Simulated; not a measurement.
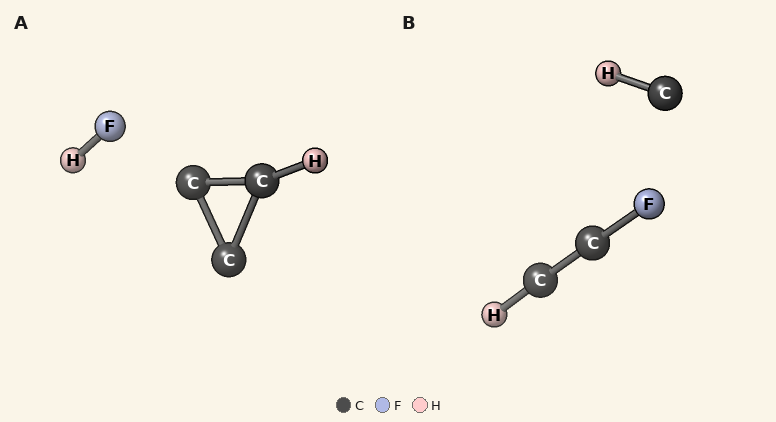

2 stationary structures of one formula. Charge +1, singlet. Geometries: PBE-D4/def2-SVP. Electronic energies: PBE-D4/def2-SVP, without zero-point energy. No frequency run is at hand to confirm each as a minimum.

Question: Which structure is the most stable?

Answer: A is lowest (Cs); B lies 77.2 kcal/mol above it (Cs).

Run times: of two timed runs behind this (inputs of 6 atoms), the shorter took 7 s of wall time and the longer 22 s, on 2 threads of Intel Xeon 6975P-C. The hosts were shared with other jobs. The program was a development build.
